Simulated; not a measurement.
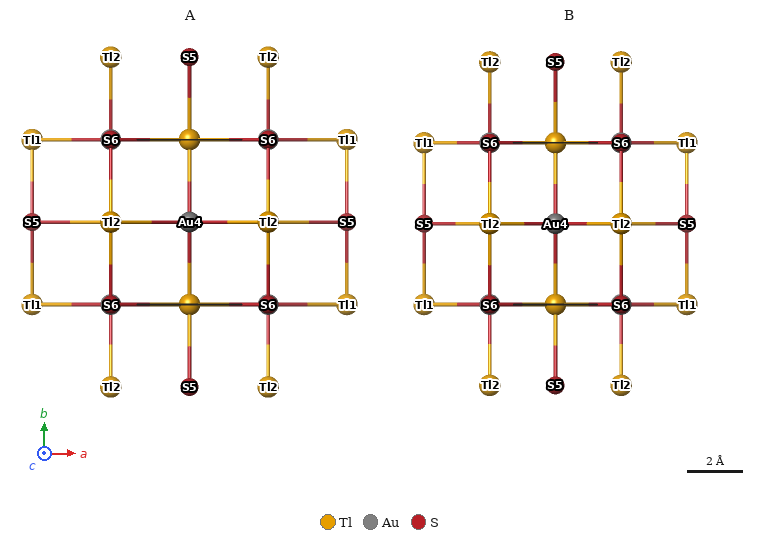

Two geometries of solid TlAuS (built on the AlClO-59 type type), drawn at one scale. One is the start of a relaxation, the other its converged end. A ball-and-stick model of the cell of the calculation, seen along the c axis.

Theory: DFT, r2SCAN+rVV10, plane waves, PAW. Settings: plane-wave cutoff 500 eV; k-point mesh 6 × 4 × 4; occupations fermi dirac; smearing width 0.03 eV; no spin polarisation; cell and atoms relaxed; force threshold 0.01 eV/Å; at most 120 steps.

Q: Which one is relaxed?

A: Structure A is the relaxed one. The largest moves relative to the cell, 0.27 Å, are those of Au atoms. By element the largest moves are Au 0.27 Å, Tl 0.19 Å, S 0.04 Å. Cell: a 4.791 → 5.740 Å (+19.8 %), b 5.896 → 6.014 Å (+2.0 %), c 5.190 → 4.668 Å (−10.1 %). Volume +9.9 %. Among the contacts that change: Au–S 2.872 → 2.352 Å, S–Tl 2.817 → 3.269 Å, Au–Tl 2.770 → 2.976 Å, S–Tl 2.997 → 3.072 Å. Among the angles between lasting bonds that change: S–Tl–S 159.2° → 156.4°, Tl–S–Tl 159.2° → 156.4°. The space group stays Pmmn (No. 59). After 11 accepted moves (13 points after the start) the energy has fallen by 86.5 meV per atom. The largest force component goes from 0.062 to 0.0022 eV/Å. Pressure: 2.22 GPa at the start and 0.01 GPa at the end. The line search rejected the trial step at point 8 of the run. At 1 point the geometry stayed and the basis and grid were re-selected for the new cell (energy shift of 1.1 meV per atom at most each time).

The r2SCAN+rVV10 relaxation behind this (6 atoms in its input) took 4.3 min of wall time on 2 threads of AMD EPYC 7R13 (Zen 3), with a peak memory of 1.2 GiB. The command was `dft run input.yaml --threads 2 --pin off --max-ram 29491MiB --backend cpu --events-out ev --progress --plain --runs-dir out`. The host was shared, so the time is rough. The program was a development build.
